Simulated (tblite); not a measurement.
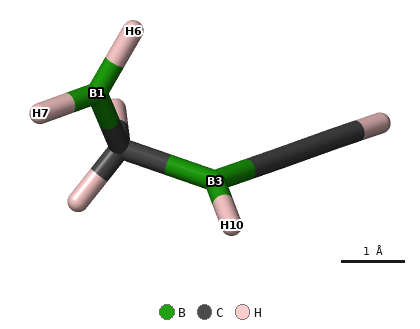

The structure as given in the input (stick view, seen at a tilt; atoms are numbered from 1 in the order of the input).

## Run report: C$_{3}$H$_{6}$B$_{2}$, geometry relaxation (part 1 of 2)

The run: geometry relaxation of C$_{3}$H$_{6}$B$_{2}$, SMILES BCBC#C. Method and program: GFN2-xTB geometry optimisation, gas phase (tblite 0.8.0).

It belongs to a series of runs on one base structure; here: H on B replaced by ethynyl.

Input
```
{"job": {"kind": "relax", "xc": "GFN2-xTB", "basis": "xTB"}, "charge": 0, "multiplicity": 1}
B     -1.815900     0.047600     0.926100
C     -0.868300     0.440300    -0.286300
B      0.300100    -0.652600    -0.411200
C      1.763400    -0.235100    -0.277600
C      2.919400     0.075500    -0.146900
H     -1.410200     0.000500     2.028300
H     -2.967500    -0.163600     0.722100
H     -1.440400     0.472100    -1.215700
H     -0.422700     1.435700    -0.085600
H      0.014700    -1.774100    -0.654200
H      3.932800     0.356400    -0.055200
```

The first line tells a small driver script what to run in tblite; the rest is the geometry in Å.

Run on 1 CPU thread, shared host.

Run as:
```bash
OMP_NUM_THREADS=1 python <driver script> task.json out
```

What the program printed
```
step      E/eV     max force
  0    -322.36741    0.929
  1    -322.37814    1.612
  2    -322.39566    0.423
  3    -322.40285    0.224
  4    -322.40623    0.088
  5    -322.40688    0.091
  6    -322.40937    0.119
  7    -322.41041    0.115
  8    -322.41164    0.085
  9    -322.41255    0.083
 10    -322.41363    0.084
 11    -322.41481    0.113
 12    -322.41646    0.126
 13    -322.41856    0.125
 14    -322.42074    0.126
 15    -322.42255    0.144
 16    -322.42445    0.142
 17    -322.42665    0.157
 18    -322.42871    0.128
 19    -322.43038    0.108
 20    -322.43188    0.111
 21    -322.43371    0.139
 22    -322.43651    0.188
 23    -322.44013    0.170
 24    -322.44258    0.154
 25    -322.44393    0.097
 26    -322.44377    0.221
 27    -322.44652    0.136
 28    -322.44782    0.086
 29    -322.44958    0.122
 30    -322.45077    0.135
 31    -322.45213    0.101
 32    -322.45316    0.074
 33    -322.45415    0.094
 34    -322.45525    0.140
 35    -322.45659    0.156
 36    -322.45770    0.123
 37    -322.45837    0.072
 38    -322.45873    0.070
 39    -322.45917    0.093
 40    -322.45977    0.101
 41    -322.46085    0.076
 42    -322.46125    0.049
 43    -322.46154    0.043
 44    -322.46180    0.050
 45    -322.46226    0.059
 46    -322.46289    0.066
 47    -322.46356    0.072
 48    -322.46411    0.072
 49    -322.46451    0.064
 50    -322.46483    0.056
 51    -322.46515    0.038
 52    -322.46540    0.032
 53    -322.46552    0.017
 54    -322.46556    0.017
 55    -322.46561    0.017
 56    -322.46568    0.019
 57    -322.46580    0.025
 58    -322.46592    0.027
 59    -322.46603    0.032
 60    -322.46614    0.038
 61    -322.46630    0.039
 62    -322.46654    0.040
 63    -322.46683    0.038
 64    -322.46706    0.030
 65    -322.46719    0.023
 66    -322.46727    0.024
 67    -322.46734    0.028
 68    -322.46741    0.022
 69    -322.46745    0.017
 70    -322.46748    0.013
 71    -322.46752    0.017
 72    -322.46759    0.029
 73    -322.46771    0.029
 74    -322.46786    0.033
 75    -322.46798    0.036
 76    -322.46810    0.041
 77    -322.46828    0.042
 78    -322.46862    0.050
 79    -322.46918    0.070
 80    -322.46976    0.061
 81    -322.47010    0.061
 82    -322.47023    0.031
 83    -322.47037    0.039
 84    -322.47052    0.050
 85    -322.47087    0.044
 86    -322.47134    0.059
 87    -322.47178    0.069
 88    -322.47211    0.094
 89    -322.47222    0.013
 90    -322.47224    0.015
 91    -322.47225    0.008
```

Trajectory as extended XYZ (Å, eV, eV/Å), 43 of the 92 frames kept, from step=0 to step=91
```
11
Properties=species:S:1:pos:R:3:forces:R:3 step=0 energy=-322.36741
B    -1.8159    0.0476    0.9261   -0.2000   0.1620  -0.3230
C    -0.8683    0.4403   -0.2863    0.3430  -0.1180   0.5550
B     0.3001   -0.6526   -0.4112    0.1350   0.3940  -0.1160
C     1.7634   -0.2351   -0.2776   -0.8650  -0.3360   0.0360
C     2.9194    0.0755   -0.1469    0.2670   0.0970  -0.0180
H    -1.4102    0.0005    2.0283    0.0080   0.0410  -0.1590
H    -2.9675   -0.1636    0.7221    0.3970  -0.0280   0.1160
H    -1.4404    0.4721   -1.2157    0.1270   0.0770   0.0740
H    -0.4227    1.4357   -0.0856   -0.2360  -0.4760  -0.1970
H     0.0147   -1.7741   -0.6542    0.1490   0.2150   0.0320
H     3.9328    0.3564   -0.0552   -0.1250  -0.0280   0.0000
11
Properties=species:S:1:pos:R:3:forces:R:3 step=2 energy=-322.39566
B    -1.8217    0.0536    0.9161    0.1750   0.1000   0.1640
C    -0.8583    0.4351   -0.2690   -0.2220  -0.2330  -0.2250
B     0.3026   -0.6402   -0.4156   -0.1060  -0.0510  -0.0750
C     1.7511   -0.2420   -0.2741   -0.0160  -0.0300   0.0740
C     2.9105    0.0740   -0.1496    0.1220   0.0540  -0.0230
H    -1.4102    0.0022    2.0218   -0.0450   0.0580  -0.2140
H    -2.9541   -0.1649    0.7260   -0.0150  -0.0760  -0.0130
H    -1.4345    0.4747   -1.2113    0.2870  -0.0080   0.3100
H    -0.4304    1.4199   -0.0922    0.0440   0.0560   0.0190
H     0.0203   -1.7656   -0.6531    0.1220   0.2290   0.0060
H     3.9300    0.3558   -0.0550   -0.3450  -0.0980  -0.0220
11
Properties=species:S:1:pos:R:3:forces:R:3 step=4 energy=-322.40623
B    -1.8184    0.0592    0.9176   -0.0070   0.0070   0.0020
C    -0.8603    0.4270   -0.2686    0.0400   0.0390   0.0270
B     0.3006   -0.6373   -0.4198    0.0090  -0.0070   0.0080
C     1.7479   -0.2448   -0.2695   -0.0690   0.0000   0.0390
C     2.9062    0.0741   -0.1521   -0.0490   0.0010  -0.0180
H    -1.4110    0.0055    2.0125    0.0510   0.0650   0.0300
H    -2.9497   -0.1685    0.7269   -0.0210  -0.0550  -0.0110
H    -1.4230    0.4749   -1.2008    0.0090  -0.0390  -0.0630
H    -0.4318    1.4149   -0.0937    0.0440   0.0130   0.0470
H     0.0271   -1.7547   -0.6531    0.0470  -0.0040  -0.0600
H     3.9179    0.3524   -0.0556   -0.0530  -0.0200   0.0000
11
Properties=species:S:1:pos:R:3:forces:R:3 step=6 energy=-322.40937
B    -1.8182    0.0625    0.9185   -0.0310  -0.0230  -0.0160
C    -0.8576    0.4277   -0.2662   -0.0330   0.0420  -0.0130
B     0.2995   -0.6367   -0.4205   -0.0790  -0.0080   0.0310
C     1.7394   -0.2458   -0.2625    0.0350   0.0300   0.0220
C     2.8976    0.0740   -0.1553   -0.0570  -0.0090   0.0090
H    -1.4053    0.0152    2.0119    0.0210   0.0670   0.0320
H    -2.9494   -0.1769    0.7262    0.0420  -0.0360   0.0080
H    -1.4160    0.4705   -1.2028    0.0130  -0.0040  -0.0220
H    -0.4270    1.4144   -0.0887    0.0330   0.0090   0.0260
H     0.0356   -1.7509   -0.6609   -0.0110  -0.0870  -0.0800
H     3.9067    0.3486   -0.0559    0.0660   0.0180   0.0020
11
Properties=species:S:1:pos:R:3:forces:R:3 step=9 energy=-322.41255
B    -1.8187    0.0637    0.9196    0.0350   0.0070   0.0090
C    -0.8589    0.4335   -0.2649   -0.0270  -0.0370   0.0100
B     0.2905   -0.6397   -0.4175    0.0040  -0.0390   0.0050
C     1.7288   -0.2443   -0.2521   -0.0020  -0.0070   0.0030
C     2.8877    0.0748   -0.1567    0.0470   0.0100   0.0460
H    -1.3969    0.0357    2.0141   -0.0440   0.0610  -0.0360
H    -2.9458   -0.1921    0.7262    0.0470  -0.0450   0.0270
H    -1.4070    0.4657   -1.2086   -0.0030   0.0730   0.0250
H    -0.4169    1.4154   -0.0796   -0.0210  -0.0410  -0.0340
H     0.0436   -1.7560   -0.6802   -0.0520   0.0020  -0.0440
H     3.8991    0.3459   -0.0564    0.0160   0.0150  -0.0120
11
Properties=species:S:1:pos:R:3:forces:R:3 step=11 energy=-322.41481
B    -1.8168    0.0648    0.9203    0.0210   0.0140   0.0100
C    -0.8622    0.4341   -0.2631    0.0690  -0.0550  -0.0240
B     0.2838   -0.6448   -0.4148    0.1060  -0.0260  -0.0290
C     1.7235   -0.2435   -0.2446    0.0010  -0.0390   0.0010
C     2.8835    0.0756   -0.1529    0.0240  -0.0010   0.0420
H    -1.3955    0.0559    2.0127   -0.0270   0.0540   0.0230
H    -2.9376   -0.2068    0.7292   -0.0220  -0.0650   0.0170
H    -1.4016    0.4700   -1.2101   -0.0540   0.0640   0.0030
H    -0.4124    1.4115   -0.0770   -0.0100  -0.0230  -0.0250
H     0.0432   -1.7604   -0.6981   -0.0510   0.0740  -0.0050
H     3.8975    0.3462   -0.0577   -0.0570   0.0030  -0.0130
11
Properties=species:S:1:pos:R:3:forces:R:3 step=13 energy=-322.41856
B    -1.8124    0.0679    0.9217   -0.0250  -0.0170  -0.0070
C    -0.8623    0.4298   -0.2626    0.1050   0.0010  -0.0680
B     0.2804   -0.6550   -0.4133    0.0800   0.0380  -0.0810
C     1.7170   -0.2459   -0.2317    0.0420  -0.0840   0.0040
C     2.8768    0.0763   -0.1425   -0.0350  -0.0250   0.0140
H    -1.3962    0.0957    2.0124    0.0040   0.0480   0.0980
H    -2.9240   -0.2381    0.7364   -0.0550  -0.0680   0.0010
H    -1.3967    0.4837   -1.2108   -0.0850  -0.0170  -0.0100
H    -0.4059    1.4020   -0.0755    0.0410   0.0270   0.0130
H     0.0375   -1.7615   -0.7291   -0.0260   0.0800   0.0290
H     3.8913    0.3477   -0.0611   -0.0460   0.0170   0.0090
11
Properties=species:S:1:pos:R:3:forces:R:3 step=15 energy=-322.42255
B    -1.8082    0.0700    0.9234   -0.0040  -0.0400  -0.0030
C    -0.8566    0.4251   -0.2664   -0.0130   0.0800  -0.0090
B     0.2811   -0.6638   -0.4178   -0.0530   0.0840  -0.1040
C     1.7117   -0.2552   -0.2169    0.0490  -0.1100  -0.0040
C     2.8685    0.0757   -0.1297   -0.0140  -0.0280  -0.0130
H    -1.3975    0.1442    2.0174   -0.0250   0.0330   0.0240
H    -2.9117   -0.2781    0.7447    0.0250  -0.0340  -0.0030
H    -1.3967    0.4976   -1.2115   -0.0540  -0.0900   0.0190
H    -0.3955    1.3933   -0.0730    0.0640   0.0490   0.0200
H     0.0293   -1.7570   -0.7620   -0.0010   0.0140   0.0310
H     3.8810    0.3508   -0.0642    0.0270   0.0420   0.0410
11
Properties=species:S:1:pos:R:3:forces:R:3 step=17 energy=-322.42665
B    -1.8046    0.0684    0.9249    0.0530  -0.0030   0.0160
C    -0.8517    0.4273   -0.2706   -0.1080   0.0800   0.0820
B     0.2810   -0.6635   -0.4311   -0.0900   0.0410  -0.0330
C     1.7121   -0.2730   -0.2077    0.0040  -0.0550  -0.0340
C     2.8639    0.0730   -0.1206    0.0440  -0.0160  -0.0260
H    -1.4020    0.1817    2.0236   -0.0600   0.0060  -0.0870
H    -2.9019   -0.3106    0.7505    0.1120  -0.0080  -0.0070
H    -1.4039    0.5015   -1.2100    0.0020  -0.0710   0.0530
H    -0.3832    1.3914   -0.0707    0.0150   0.0400  -0.0170
H     0.0213   -1.7502   -0.7816   -0.0070  -0.0440  -0.0080
H     3.8744    0.3567   -0.0628    0.0350   0.0290   0.0620
11
Properties=species:S:1:pos:R:3:forces:R:3 step=20 energy=-322.43188
B    -1.7952    0.0680    0.9282    0.0080   0.0350   0.0230
C    -0.8536    0.4370   -0.2667    0.0660  -0.0150   0.0080
B     0.2720   -0.6616   -0.4486    0.0370  -0.0620   0.0700
C     1.7116   -0.2991   -0.1992   -0.0320   0.0630  -0.0850
C     2.8585    0.0668   -0.1117   -0.0020  -0.0280  -0.0330
H    -1.4131    0.2359    2.0231   -0.0180  -0.0040   0.0010
H    -2.8736   -0.3584    0.7577    0.0730  -0.0370  -0.0250
H    -1.4113    0.5010   -1.2023   -0.0050   0.0010   0.0280
H    -0.3667    1.3923   -0.0702   -0.0480   0.0540  -0.0400
H     0.0098   -1.7458   -0.8130   -0.0270   0.0220  -0.0140
H     3.8670    0.3665   -0.0536   -0.0530  -0.0280   0.0670
11
Properties=species:S:1:pos:R:3:forces:R:3 step=22 energy=-322.43651
B    -1.7825    0.0737    0.9344   -0.0340  -0.0010   0.0070
C    -0.8500    0.4432   -0.2597    0.1610  -0.0380  -0.0890
B     0.2627   -0.6704   -0.4571    0.0490  -0.0250   0.0400
C     1.7038   -0.3185   -0.1940   -0.0160   0.0800  -0.0890
C     2.8479    0.0572   -0.1027   -0.0630  -0.0330  -0.0270
H    -1.4268    0.3089    2.0204    0.0070   0.0060   0.1240
H    -2.8272   -0.4252    0.7655    0.0210  -0.0510  -0.0200
H    -1.4143    0.5063   -1.1900   -0.0220  -0.0060  -0.0150
H    -0.3529    1.3943   -0.0739   -0.0280   0.0610  -0.0240
H    -0.0062   -1.7401   -0.8616   -0.0230   0.0570   0.0300
H     3.8510    0.3734   -0.0374   -0.0500  -0.0490   0.0620
11
Properties=species:S:1:pos:R:3:forces:R:3 step=24 energy=-322.44258
B    -1.7640    0.0809    0.9446    0.0300  -0.0320  -0.0310
C    -0.8347    0.4519   -0.2534    0.0370  -0.0090  -0.0810
B     0.2551   -0.6797   -0.4699   -0.0140   0.0620  -0.0420
C     1.6969   -0.3435   -0.2059   -0.0110   0.0780  -0.0460
C     2.8364    0.0387   -0.0959   -0.0370   0.0180   0.0060
H    -1.4542    0.3979    2.0223   -0.0040   0.0170   0.1530
H    -2.7550   -0.5151    0.7726   -0.0040  -0.0440   0.0080
H    -1.4269    0.5075   -1.1670    0.0210  -0.0130  -0.0540
H    -0.3406    1.4085   -0.0875    0.0060   0.0050  -0.0040
H    -0.0352   -1.7254   -0.9139   -0.0200  -0.0050   0.0560
H     3.8277    0.3811   -0.0021   -0.0030  -0.0760   0.0350
11
Properties=species:S:1:pos:R:3:forces:R:3 step=26 energy=-322.44377
B    -1.7553    0.0802    0.9476    0.1990   0.0500  -0.0670
C    -0.8239    0.4568   -0.2566   -0.1890   0.0910   0.0700
B     0.2566   -0.6741   -0.4747   -0.0360   0.0810  -0.0910
C     1.6988   -0.3384   -0.2358   -0.0210   0.0410   0.0110
C     2.8388    0.0307   -0.1032    0.0270   0.0640   0.0400
H    -1.4703    0.3945    2.0337    0.0470   0.0520   0.1050
H    -2.7309   -0.5258    0.7687   -0.1510  -0.1400  -0.0280
H    -1.4362    0.4970   -1.1590    0.0650   0.0140  -0.0530
H    -0.3475    1.4263   -0.1007    0.0160  -0.0870  -0.0160
H    -0.0488   -1.7190   -0.8998   -0.0260  -0.1010   0.0260
H     3.8241    0.3744    0.0236    0.0690  -0.0650   0.0030
11
Properties=species:S:1:pos:R:3:forces:R:3 step=28 energy=-322.44782
B    -1.7523    0.0798    0.9476   -0.0020  -0.0120   0.0520
C    -0.8289    0.4585   -0.2574   -0.0770   0.0140   0.0350
B     0.2535   -0.6739   -0.4779   -0.0210   0.0260  -0.0680
C     1.6951   -0.3363   -0.2284   -0.0190   0.0340  -0.0150
C     2.8354    0.0346   -0.0989    0.0060   0.0390   0.0250
H    -1.4662    0.4055    2.0376   -0.0010  -0.0130  -0.0540
H    -2.7344   -0.5347    0.7710    0.0480  -0.0210   0.0210
H    -1.4314    0.5001   -1.1656    0.0270   0.0270  -0.0350
H    -0.3425    1.4206   -0.0971    0.0030  -0.0290  -0.0290
H    -0.0475   -1.7228   -0.9068   -0.0050  -0.0060   0.0530
H     3.8247    0.3713    0.0198    0.0390  -0.0600   0.0150
11
Properties=species:S:1:pos:R:3:forces:R:3 step=30 energy=-322.45077
B    -1.7446    0.0779    0.9516   -0.1210  -0.0340   0.0480
C    -0.8340    0.4639   -0.2578    0.0060  -0.0260  -0.0080
B     0.2501   -0.6662   -0.4878    0.0090  -0.0020  -0.0070
C     1.6926   -0.3232   -0.2446    0.0170   0.0160  -0.0140
C     2.8348    0.0375   -0.0987   -0.0110   0.0170   0.0160
H    -1.4707    0.4038    2.0463    0.0280  -0.0120  -0.1100
H    -2.7233   -0.5453    0.7709    0.0840  -0.0060   0.0420
H    -1.4297    0.4984   -1.1708   -0.0280   0.0410  -0.0030
H    -0.3447    1.4241   -0.1054    0.0090   0.0240  -0.0110
H    -0.0546   -1.7250   -0.8934    0.0170   0.0370   0.0430
H     3.8294    0.3569    0.0335   -0.0100  -0.0540   0.0040
11
Properties=species:S:1:pos:R:3:forces:R:3 step=32 energy=-322.45316
B    -1.7376    0.0775    0.9591   -0.0390  -0.0110  -0.0540
C    -0.8348    0.4693   -0.2554    0.0240   0.0120  -0.0450
B     0.2453   -0.6609   -0.5021    0.0150   0.0120   0.0460
C     1.6891   -0.3196   -0.2628    0.0160   0.0020  -0.0050
C     2.8299    0.0357   -0.0942   -0.0180  -0.0010   0.0090
H    -1.4817    0.4320    2.0468    0.0320  -0.0020  -0.0670
H    -2.6847   -0.5868    0.7770    0.0120  -0.0350   0.0580
H    -1.4332    0.5019   -1.1668   -0.0660   0.0230   0.0050
H    -0.3429    1.4304   -0.1186    0.0010   0.0290   0.0380
H    -0.0694   -1.7195   -0.8959    0.0300   0.0100   0.0180
H     3.8256    0.3426    0.0567   -0.0070  -0.0400  -0.0030
11
Properties=species:S:1:pos:R:3:forces:R:3 step=35 energy=-322.45659
B    -1.7334    0.0767    0.9591    0.1290   0.0150  -0.0860
C    -0.8350    0.4776   -0.2584   -0.0220   0.0470  -0.0410
B     0.2392   -0.6546   -0.5144   -0.0310   0.0120   0.0140
C     1.6841   -0.3206   -0.2776   -0.0210   0.0020   0.0270
C     2.8202    0.0341   -0.0823    0.0180  -0.0290  -0.0090
H    -1.4900    0.4816    2.0296   -0.0130  -0.0020   0.0060
H    -2.6300   -0.6558    0.7995   -0.0340  -0.0260   0.0350
H    -1.4482    0.5159   -1.1604   -0.0290  -0.0020  -0.0050
H    -0.3377    1.4379   -0.1262   -0.0530   0.0090   0.0480
H    -0.0826   -1.7102   -0.9069    0.0310  -0.0210   0.0060
H     3.8188    0.3199    0.0818    0.0270  -0.0060   0.0040
11
Properties=species:S:1:pos:R:3:forces:R:3 step=37 energy=-322.45837
B    -1.7279    0.0744    0.9521    0.0500  -0.0260   0.0170
C    -0.8377    0.4847   -0.2660   -0.0260   0.0050  -0.0060
B     0.2359   -0.6486   -0.5163   -0.0050   0.0110  -0.0220
C     1.6820   -0.3145   -0.2843   -0.0150   0.0040   0.0530
C     2.8185    0.0341   -0.0789    0.0290  -0.0470  -0.0150
H    -1.4896    0.4886    2.0207   -0.0040   0.0050   0.0040
H    -2.6160   -0.6764    0.8123    0.0180   0.0160  -0.0080
H    -1.4581    0.5217   -1.1626    0.0050   0.0170  -0.0190
H    -0.3411    1.4437   -0.1241   -0.0700   0.0170  -0.0050
H    -0.0818   -1.7093   -0.8997    0.0210  -0.0050   0.0060
H     3.8213    0.3043    0.0907   -0.0030   0.0030  -0.0030
11
Properties=species:S:1:pos:R:3:forces:R:3 step=39 energy=-322.45917
B    -1.7238    0.0719    0.9492   -0.0520  -0.0440   0.0640
C    -0.8403    0.4868   -0.2699   -0.0050  -0.0230   0.0040
B     0.2355   -0.6460   -0.5154    0.0210   0.0140  -0.0140
C     1.6813   -0.3100   -0.2816   -0.0010   0.0010   0.0440
C     2.8208    0.0321   -0.0811    0.0140  -0.0440  -0.0080
H    -1.4866    0.4801    2.0210    0.0230   0.0070  -0.0120
H    -2.6217   -0.6701    0.8129    0.0500   0.0210  -0.0220
H    -1.4594    0.5222   -1.1670    0.0000   0.0250  -0.0180
H    -0.3480    1.4462   -0.1215   -0.0490   0.0310  -0.0340
H    -0.0766   -1.7114   -0.8921    0.0110   0.0130   0.0030
H     3.8242    0.3008    0.0892   -0.0110   0.0000  -0.0080
11
Properties=species:S:1:pos:R:3:forces:R:3 step=41 energy=-322.46085
B    -1.7148    0.0659    0.9526   -0.0750  -0.0040   0.0140
C    -0.8438    0.4910   -0.2735   -0.0070  -0.0060  -0.0110
B     0.2333   -0.6403   -0.5223    0.0040   0.0180   0.0240
C     1.6774   -0.3092   -0.2763    0.0450   0.0090   0.0200
C     2.8217    0.0195   -0.0806   -0.0220  -0.0200   0.0130
H    -1.4875    0.4985    2.0175    0.0140  -0.0280  -0.0220
H    -2.5989   -0.6935    0.8178    0.0630   0.0240   0.0070
H    -1.4660    0.5301   -1.1690   -0.0160  -0.0140   0.0070
H    -0.3616    1.4557   -0.1263   -0.0110   0.0150  -0.0240
H    -0.0764   -1.7080   -0.8942    0.0010   0.0190  -0.0140
H     3.8220    0.2930    0.0982    0.0050  -0.0140  -0.0150
11
Properties=species:S:1:pos:R:3:forces:R:3 step=43 energy=-322.46154
B    -1.7118    0.0627    0.9520   -0.0050   0.0390  -0.0170
C    -0.8475    0.4952   -0.2774   -0.0160   0.0140  -0.0040
B     0.2318   -0.6340   -0.5250   -0.0050   0.0110   0.0200
C     1.6760   -0.3065   -0.2761    0.0090   0.0040   0.0120
C     2.8225    0.0119   -0.0784    0.0040  -0.0010   0.0260
H    -1.4867    0.5080    2.0103    0.0090  -0.0200   0.0240
H    -2.5789   -0.7124    0.8249    0.0060  -0.0160  -0.0030
H    -1.4745    0.5361   -1.1694   -0.0130  -0.0390   0.0020
H    -0.3719    1.4637   -0.1307   -0.0010  -0.0010  -0.0210
H    -0.0760   -1.7042   -0.8919   -0.0050   0.0240  -0.0210
H     3.8224    0.2822    0.1056    0.0170  -0.0150  -0.0180
11
Properties=species:S:1:pos:R:3:forces:R:3 step=46 energy=-322.46289
B    -1.7080    0.0647    0.9501    0.0650   0.0090   0.0060
C    -0.8568    0.5062   -0.2847    0.0020   0.0060   0.0080
B     0.2284   -0.6190   -0.5256    0.0070   0.0010  -0.0010
C     1.6751   -0.2980   -0.2767   -0.0410   0.0000   0.0240
C     2.8258   -0.0017   -0.0710    0.0120   0.0200   0.0200
H    -1.4845    0.5142    2.0061   -0.0040   0.0090   0.0360
H    -2.5420   -0.7445    0.8334   -0.0520  -0.0270  -0.0110
H    -1.4916    0.5338   -1.1709   -0.0070  -0.0340  -0.0200
H    -0.3914    1.4805   -0.1458    0.0010   0.0010  -0.0240
H    -0.0772   -1.6919   -0.8883   -0.0060   0.0330  -0.0200
H     3.8276    0.2583    0.1172    0.0230  -0.0200  -0.0160
```

Time and hardware: the GFN2-xTB geometry optimisation behind this (11 atoms in its input) took 0.55 s on one thread of Arm Neoverse N1, with a peak memory of 0.18 GiB. The machine was shared with other jobs, which can slow a run.
